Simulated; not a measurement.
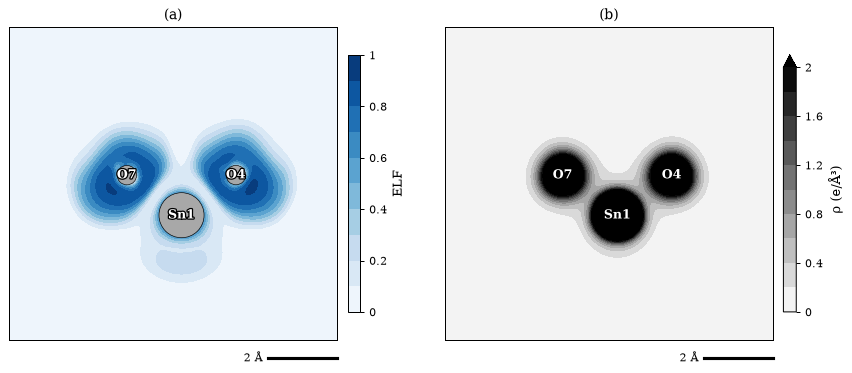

Figure 1: H₄O₂Sn···H₂. (a) ELF; (b) electron density on the plane of atoms O4, Sn1 and O7. Grey discs cover the atomic cores in the ELF map.

Core potentials replace the inner electrons of Sn.

Method: RHF/def2-SVP.

```xyz
9

Sn    0.5844    0.2207   -0.8185
H    -0.8180    0.8848    3.9060
H     1.8895    0.5425   -1.8551
O    -0.9041    1.2678   -1.5477
H    -1.7304    1.2664   -1.0892
H     0.1448   -1.4025   -0.5893
O     0.9435    0.8961    0.9912
H     1.2227    1.7930    1.0931
H    -0.4094    0.8255    3.2822
```

### Read the bonding off the picture.

The plane passes through Sn and O nuclei.
Sn–O (1.96 Å): the density is about 0.74 e/Å³ at the midpoint; the ELF peaks at about 0.85 in the valence shell of O, 0.6 Å from its nucleus, and drops to about 0.10 between the two atoms.
The ELF also peaks beside O7 and O4, away from the bonds: lone-pair regions.

Cost: the run behind this (9 atoms in its input) took 50 s of wall time on one thread of Arm Neoverse V1, with a peak memory of 0.16 GiB. The host was shared, and the program was a development build.
